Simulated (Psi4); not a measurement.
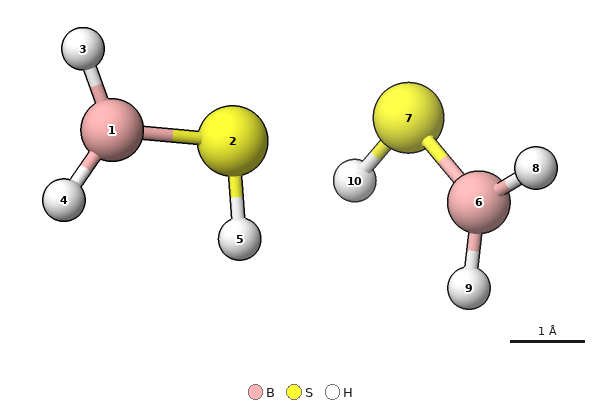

Fig. 1: The structure as given in the input (ball-and-stick view, seen at a tilt; atoms are numbered from 1 in the order of the input).

Interaction calculation of B2H6S2 (part 1 of 2)

- system: B2H6S2, SMILES BS.BS
- method: SAPT0/jun-cc-pVTZ, RHF (Psi4 1.11)

## What the program printed
```
Psi4 1.11 release

   => Loading Basis Set <=

    Name: JUN-CC-PVTZ
    Role: ORBITAL
    Keyword: BASIS

   => Loading Basis Set <=

    Name: JUN-CC-PVTZ
    Role: ORBITAL
    Keyword: BASIS

  //>>>>>>>>>>>>>>>>>>>>>>>>>>>>>>>>>>>//
  //              Dimer HF             //
  //<<<<<<<<<<<<<<<<<<<<<<<<<<<<<<<<<<<//

   => Loading Basis Set <=

    Name: JUN-CC-PVTZ
    Role: ORBITAL
    Keyword: BASIS

         ---------------------------------------------------------
                                   SCF
                              RHF Reference
                        1 Threads,   1525 MiB Core
         ---------------------------------------------------------

  ==> Geometry <==

    Molecular point group: c1
    Full point group: C1

    Geometry (in Angstrom), charge = 0, multiplicity = 1:

       Center              X                  Y                   Z               Mass
    ------------   -----------------  -----------------  -----------------  -----------------
         B           -0.402080000000    -0.406260000000     0.096380000000    11.009305360000
         S            0.151720000000     1.251640000000    -0.146020000000    31.972071174400
         H           -1.572880000000    -0.541660000000     0.272480000000     1.007825032230
         H            0.357120000000    -1.322860000000     0.082480000000     1.007825032230
         H            1.466120000000     1.019140000000    -0.305320000000     1.007825032230
         B            1.822600000000     4.371840000000    -0.152390000000    11.009305360000
         S            0.407040000000     3.981440000000    -1.131090000000    31.972071174400
         H            1.616790000000     5.034510000000     0.816440000000     1.007825032230
         H            2.909460000000     3.990660000000    -0.452680000000     1.007825032230
         H            1.003080000000     3.256070000000    -2.093210000000     1.007825032230

  Running in c1 symmetry.

  Rotational constants: A =      0.42231  B =      0.01873  C =      0.01819 [cm^-1]
  Rotational constants: A =  12660.39579  B =    561.53537  C =    545.36865 [MHz]
  Nuclear repulsion =  173.372644518859317

  Charge       = 0
  Multiplicity = 1
  Electrons    = 48
  Nalpha       = 24
  Nbeta        = 24

  ==> Algorithm <==

  SCF Algorithm Type is DF.
  DIIS enabled.
  MOM disabled.
  Fractional occupation disabled.
  Guess Type is SAD.
  Energy threshold   = 1.00e-08
  Density threshold  = 1.00e-08
  Integral threshold = 1.00e-12

  ==> Primary Basis <==

  Basis Set: JUN-CC-PVTZ
    Blend: JUN-CC-PVTZ
    Number of shells: 92
    Number of basis functions: 248
    Number of Cartesian functions: 278
    Spherical Harmonics?: true
    Max angular momentum: 3

   => Loading Basis Set <=

    Name: (JUN-CC-PVTZ AUX)
    Role: JKFIT
    Keyword: DF_BASIS_SCF

  ==> Integral Setup <==

  DFHelper Memory: AOs need 0.293 GiB; user supplied 1.118 GiB.
  SCF_SUBTYPE=INCORE selected. In-core MEM_DF algorithm will be used.
  Using in-core AOs.

  ==> MemDFJK: Density-Fitted J/K Matrices <==

    J tasked:                   Yes
    K tasked:                   Yes
    wK tasked:                   No
    Memory [MiB]:              1144
    Algorithm:                 Core
    Schwarz Cutoff:           1E-12
    Mask sparsity (%):       6.1752
    Fitting Condition:        1E-10

   => Auxiliary Basis Set <=

  Basis Set: (JUN-CC-PVTZ AUX)
    Blend: JUN-CC-PVTZ-JKFIT
    Number of shells: 200
    Number of basis functions: 644
    Number of Cartesian functions: 772
    Spherical Harmonics?: true
    Max angular momentum: 4

  Minimum eigenvalue in the overlap matrix is 2.4529467323E-04.
  Reciprocal condition number of the overlap matrix is 2.8855758831E-05.
    Using symmetric orthogonalization.

  ==> Pre-Iterations <==

  SCF Guess: Superposition of Atomic Densities via on-the-fly atomic UHF (no occupation information).

   -------------------------
    Irrep   Nso     Nmo
   -------------------------
     A        248     248
   -------------------------
    Total     248     248
   -------------------------

  ==> Iterations <==

                           Total Energy        Delta E     RMS |[F,P]|

   @DF-RHF iter SAD:  -846.95207685964647   -8.46952e+02   0.00000e+00
   @DF-RHF iter   1:  -847.89829171736096   -9.46215e-01   1.22438e-03 ADIIS/DIIS
   @DF-RHF iter   2:  -847.96744582139195   -6.91541e-02   4.36816e-04 ADIIS/DIIS
   @DF-RHF iter   3:  -847.97649302835566   -9.04721e-03   1.33010e-04 ADIIS/DIIS
   @DF-RHF iter   4:  -847.97831501190399   -1.82198e-03   4.30137e-05 DIIS
   @DF-RHF iter   5:  -847.97851357878108   -1.98567e-04   1.40107e-05 DIIS
   @DF-RHF iter   6:  -847.97853992693456   -2.63482e-05   5.51516e-06 DIIS
   @DF-RHF iter   7:  -847.97854346839472   -3.54146e-06   1.50856e-06 DIIS
   @DF-RHF iter   8:  -847.97854381332093   -3.44926e-07   4.26528e-07 DIIS
   @DF-RHF iter   9:  -847.97854383548474   -2.21638e-08   1.14131e-07 DIIS
   @DF-RHF iter  10:  -847.97854383731044   -1.82570e-09   2.89785e-08 DIIS
   @DF-RHF iter  11:  -847.97854383743424   -1.23805e-10   1.06831e-08 DIIS
   @DF-RHF iter  12:  -847.97854383744982   -1.55751e-11   4.28571e-09 DIIS
  Energy and wave function converged.

  ==> Post-Iterations <==

    Orbital Energies [Eh]
    ---------------------

    Doubly Occupied:

       1A    -91.958000     2A    -91.957607     3A     -8.963512
       4A     -8.962830     5A     -7.625110     6A     -7.623304
       7A     -6.644347     8A     -6.643857     9A     -6.643396
      10A     -6.642869    11A     -6.642730    12A     -6.642671
      13A     -1.005799    14A     -0.982319    15A     -0.690550
      16A     -0.685766    17A     -0.581503    18A     -0.571920
      19A     -0.505335    20A     -0.498737    21A     -0.474915
      22A     -0.449699    23A     -0.405743    24A     -0.370721

    Virtual:

      25A      0.037364    26A      0.038522    27A      0.041131
      28A      0.046517    29A      0.049226    30A      0.051415
      31A      0.059884    32A      0.078094    33A      0.093599
      34A      0.100047    35A      0.105748    36A      0.109176
      37A      0.127934    38A      0.129693    39A      0.141002
      40A      0.150115    41A      0.161568    42A      0.174907
      43A      0.178322    44A      0.193486    45A      0.196140
      46A      0.198908    47A      0.211868    48A      0.217084
      49A      0.217544    50A      0.222996    51A      0.241302
      52A      0.249311    53A      0.261412    54A      0.274930
      55A      0.290492    56A      0.293521    57A      0.316384
      58A      0.323350    59A      0.328135    60A      0.332701
      61A      0.340249    62A      0.351451    63A      0.359936
      64A      0.369491    65A      0.379068    66A      0.396380
      67A      0.400386    68A      0.403431    69A      0.411946
      70A      0.421654    71A      0.435821    72A      0.455682
      73A      0.485938    74A      0.495005    75A      0.525851
      76A      0.548309    77A      0.561670    78A      0.582224
      79A      0.593880    80A      0.626771    81A      0.628961
      82A      0.642613    83A      0.650310    84A      0.662807
      85A      0.682923    86A      0.686840    87A      0.693286
      88A      0.705309    89A      0.723012    90A      0.733741
      91A      0.753368    92A      0.779037    93A      0.784671
      94A      0.789246    95A      0.809304    96A      0.823279
      97A      0.842711    98A      0.854055    99A      0.873772
     100A      0.884836   101A      0.913651   102A      0.928767
     103A      0.953002   104A      0.962545   105A      0.980123
     106A      0.991039   107A      1.009251   108A      1.028943
     109A      1.053639   110A      1.085505   111A      1.116904
     112A      1.123841   113A      1.137183   114A      1.150452
     115A      1.178471   116A      1.219427   117A      1.234993
     118A      1.243338   119A      1.290729   120A      1.307003
     121A      1.345287   122A      1.374458   123A      1.438367
     124A      1.469060   125A      1.495303   126A      1.503104
     127A      1.533166   128A      1.558009   129A      1.674536
     130A      1.703238   131A      1.706075   132A      1.734400
     133A      1.783433   134A      1.796141   135A      1.860006
     136A      1.887622   137A      1.906589   138A      1.911492
     139A      1.926341   140A      1.928986   141A      1.951004
     142A      1.964264   143A      1.979847   144A      2.006962
     145A      2.024858   146A      2.030146   147A      2.045928
     148A      2.058580   149A      2.091049   150A      2.099227
     151A      2.113664   152A      2.123461   153A      2.133019
     154A      2.144202   155A      2.150882   156A      2.158053
     157A      2.195361   158A      2.201055   159A      2.219702
     160A      2.230039   161A      2.256296   162A      2.272078
     163A      2.299139   164A      2.315553   165A      2.336630
     166A      2.350169   167A      2.375390   168A      2.393322
     169A      2.412250   170A      2.419751   171A      2.428611
     172A      2.438599   173A      2.467536   174A      2.496909
     175A      2.503293   176A      2.514084   177A      2.539078
     178A      2.626553   179A      2.781644   180A      2.795053
     181A      2.824380   182A      2.848794   183A      2.936162
     184A      2.958515   185A      2.985061   186A      2.997390
     187A      3.010345   188A      3.026806   189A      3.078557
     190A      3.206176   191A      3.373413   192A      3.381067
     193A      3.442900   194A      3.458161   195A      3.480873
     196A      3.505303   197A      3.582799   198A      3.586040
     199A      3.694573   200A      3.698952   201A      3.723745
     202A      3.754207   203A      3.856781   204A      3.859437
     205A      3.909401   206A      3.923915   207A      3.994080
     208A      4.010373   209A      4.020869   210A      4.110561
     211A      4.187839   212A      4.211334   213A      4.215823
     214A      4.237329   215A      4.252558   216A      4.267829
     217A      4.275210   218A      4.311222   219A      4.324038
     220A      4.389851   221A      4.419655   222A      4.444088
     223A      4.466926   224A      4.476722   225A      4.515904
     226A      4.538459   227A      4.563655   228A      4.574501
     229A      4.738062   230A      4.741077   231A      4.749136
     232A      4.764323   233A      4.790627   234A      4.811431
     235A      4.897210   236A      4.966488   237A      5.002560
     238A      5.008435   239A      5.022188   240A      5.040693
     241A      5.278263   242A      5.289678   243A      5.575500
     244A      5.575767   245A      6.317792   246A      6.491879
     247A      9.603751   248A      9.997876

    Final Occupation by Irrep:
              A
    DOCC [    24 ]
    NA   [    24 ]
    NB   [    24 ]

  @DF-RHF Final Energy:  -847.97854383744982

   => Energetics <=

    Nuclear Repulsion Energy =            173.3726445188593175
    One-Electron Energy =               -1514.3558956176739230
    Two-Electron Energy =                 493.0047072613648993
    Total Energy =                       -847.9785438374497062

Computation Completed

Properties will be evaluated at   0.000000,   0.000000,   0.000000 [a0]

Properties computed using the SCF density matrix

 Multipole Moments:

 ------------------------------------------------------------------------------------
     Multipole            Electronic (a.u.)      Nuclear  (a.u.)        Total (a.u.)
 ------------------------------------------------------------------------------------

 L = 1.  Multiply by 2.5417464519 to convert [e a0] to [Debye]
 Dipole X            :        -40.8163502           41.2384539            0.4221037
 Dipole Y            :       -217.6287701          217.3053519           -0.3234181
 Dipole Z            :         42.1212627          -42.3178088           -0.1965461
 Magnitude           :                                                    0.5669226

 ------------------------------------------------------------------------------------

	total time  =          6 seconds =       0.10 minutes

  //>>>>>>>>>>>>>>>>>>>>>>>>>>>>>>>>>>>//
  //            Monomer A HF           //
  //<<<<<<<<<<<<<<<<<<<<<<<<<<<<<<<<<<<//

  ==> Geometry <==

    Molecular point group: c1
    Full point group: C1

    Geometry (in Angstrom), charge = 0, multiplicity = 1:

       Center              X                  Y                   Z               Mass
    ------------   -----------------  -----------------  -----------------  -----------------
         B           -0.402080000000    -0.406260000000     0.096380000000    11.009305360000
         S            0.151720000000     1.251640000000    -0.146020000000    31.972071174400
         H           -1.572880000000    -0.541660000000     0.272480000000     1.007825032230
         H            0.357120000000    -1.322860000000     0.082480000000     1.007825032230
         H            1.466120000000     1.019140000000    -0.305320000000     1.007825032230
      Gh(B)           1.822600000000     4.371840000000    -0.152390000000    11.009305360000
      Gh(S)           0.407040000000     3.981440000000    -1.131090000000    31.972071174400
      Gh(H)           1.616790000000     5.034510000000     0.816440000000     1.007825032230
      Gh(H)           2.909460000000     3.990660000000    -0.452680000000     1.007825032230
      Gh(H)           1.003080000000     3.256070000000    -2.093210000000     1.007825032230

  Running in c1 symmetry.

  Rotational constants: A =      0.42231  B =      0.01873  C =      0.01819 [cm^-1]
  Rotational constants: A =  12660.39579  B =    561.53537  C =    545.36865 [MHz]
  Nuclear repulsion =   43.070548964180006

  Charge       = 0
  Multiplicity = 1
  Electrons    = 24
  Nalpha       = 12
  Nbeta        = 12

  ==> Iterations <==

                           Total Energy        Delta E     RMS |[F,P]|

   @DF-RHF iter SAD:  -423.40338741655836   -4.23403e+02   0.00000e+00
   @DF-RHF iter   1:  -423.96247806615997   -5.59091e-01   8.53483e-04 ADIIS/DIIS
   @DF-RHF iter   2:  -423.99594283629034   -3.34648e-02   3.04060e-04 ADIIS/DIIS
   @DF-RHF iter   3:  -424.00024272652479   -4.29989e-03   8.98290e-05 DIIS
   @DF-RHF iter   4:  -424.00111031217989   -8.67586e-04   2.68173e-05 DIIS
   @DF-RHF iter   5:  -424.00119220919566   -8.18970e-05   8.58785e-06 DIIS
   @DF-RHF iter   6:  -424.00120223255459   -1.00234e-05   3.16889e-06 DIIS
   @DF-RHF iter   7:  -424.00120344271426   -1.21016e-06   7.53908e-07 DIIS
   @DF-RHF iter   8:  -424.00120352979746   -8.70832e-08   1.83634e-07 DIIS
   @DF-RHF iter   9:  -424.00120353428161   -4.48415e-09   3.29512e-08 DIIS
   @DF-RHF iter  10:  -424.00120353443464   -1.53022e-10   5.78404e-09 DIIS
  Energy and wave function converged.

  ==> Post-Iterations <==

    Final Occupation by Irrep:
              A
    DOCC [    12 ]
    NA   [    12 ]
    NB   [    12 ]

  @DF-RHF Final Energy:  -424.00120353443464

   => Energetics <=

    Nuclear Repulsion Energy =             43.0705489641800057
    One-Electron Energy =                -669.8816848389990355
    Two-Electron Energy =                 202.8099323403843641
    Total Energy =                       -424.0012035344346373

Computation Completed

Properties will be evaluated at   0.000000,   0.000000,   0.000000 [a0]

Properties computed using the SCF density matrix

 Multipole Moments:

 ------------------------------------------------------------------------------------
     Multipole            Electronic (a.u.)      Nuclear  (a.u.)        Total (a.u.)
 ------------------------------------------------------------------------------------

 L = 1.  Multiply by 2.5417464519 to convert [e a0] to [Debye]
 Dipole X            :         -0.9515202            1.2613544            0.3098342
 Dipole Y            :        -32.5751719           32.4079716           -0.1672003
 Dipole Z            :          3.3843636           -3.4105399           -0.0261763
 Magnitude           :                                                    0.3530416
```

Cost: the Psi4 run behind this (10 atoms in its input) took 35 s on one thread of AMD EPYC 7B13 (Zen 3). The host was shared, so the time is rough.
